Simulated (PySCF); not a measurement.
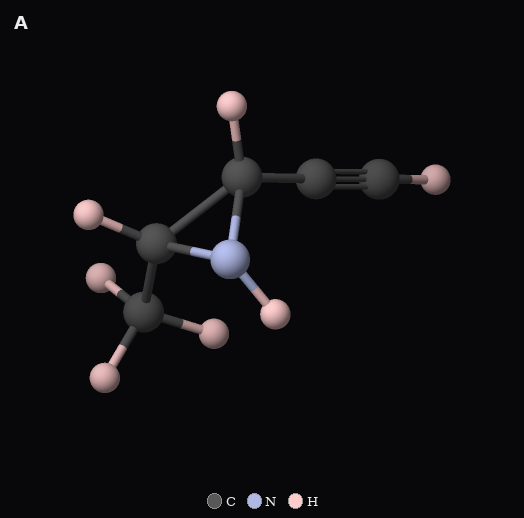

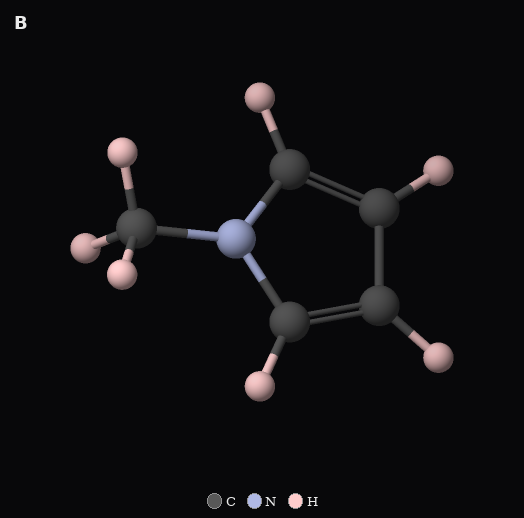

2 stationary structures of one formula. Geometries: PBE0-D3(BJ)/def2-SVP. Electronic energies: PBE0-D3(BJ)/def2-SVP (PySCF 2.14.0), without zero-point energy. No frequency run is at hand to confirm each as a minimum.

Question: Rank them by energy, lowest first.

Answer: B is lowest; A lies 2.837 eV above it. A is `C#C[C@@H]1N[C@@H]1C`, B is `Cn1cccc1`.

Run times: of two timed runs behind this (PBE0-D3(BJ)/def2-SVP geometry optimisation; inputs of 13 atoms), the shorter needed 24 s of wall time and the longer 41 s, on one thread (processor not recorded).
